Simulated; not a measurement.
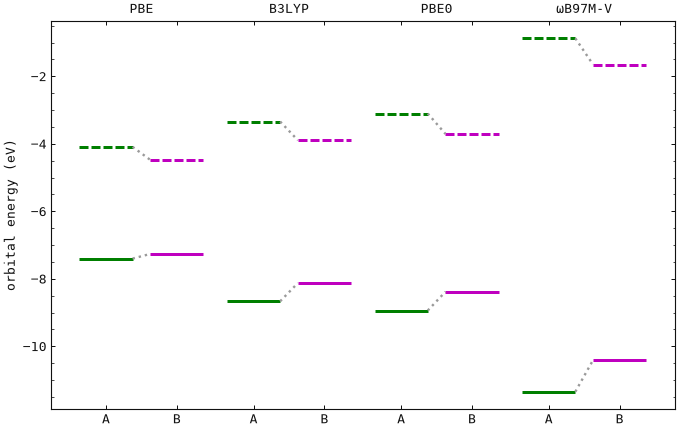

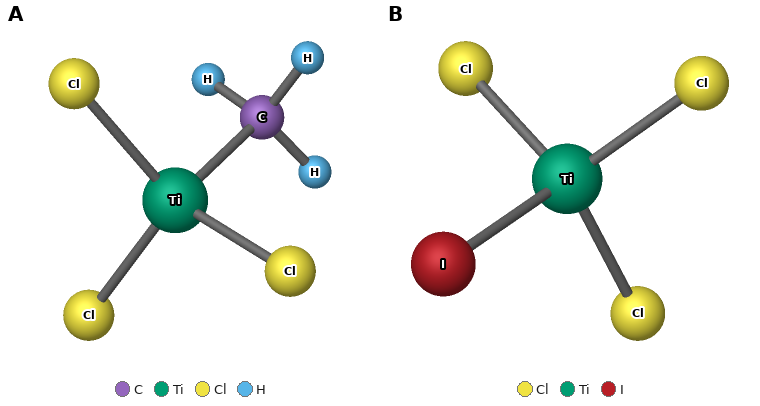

One change: A, CH₃Cl₃Ti (SMILES [CH3][Ti]([Cl])([Cl])[Cl]), becomes B, TiICl₃ (SMILES [Cl][Ti]([Cl])([Cl])[I]). CH₃ on Ti is replaced by I. HOMO (solid) and LUMO (dashed) computed in def2-TZVPP at PBE0-D4/def2-TZVP geometries, both minima by their frequencies, gas phase.

What does the change do to HOMO and LUMO?

Answer. PBE: the HOMO rises by 0.14 eV, the LUMO falls by 0.39 eV, and the separation goes from 3.31 to 2.79 eV. B3LYP: the HOMO rises by 0.54 eV, the LUMO falls by 0.55 eV, and the separation goes from 5.32 to 4.23 eV. PBE0: the HOMO rises by 0.56 eV, the LUMO falls by 0.61 eV, and the separation goes from 5.84 to 4.68 eV. ωB97M-V: the HOMO rises by 0.94 eV, the LUMO falls by 0.78 eV, and the separation goes from 10.47 to 8.76 eV.

Do the functionals agree on the effect?

Answer. They agree on the direction for both levels; the HOMO shift lies between 0.14 and 0.94 eV and the LUMO shift between −0.78 and −0.39 eV, while the separations themselves differ by up to 7.2 eV between functionals.

Caveats: core potentials past krypton; spin-orbit coupling is left out, and with I it can shift these values.
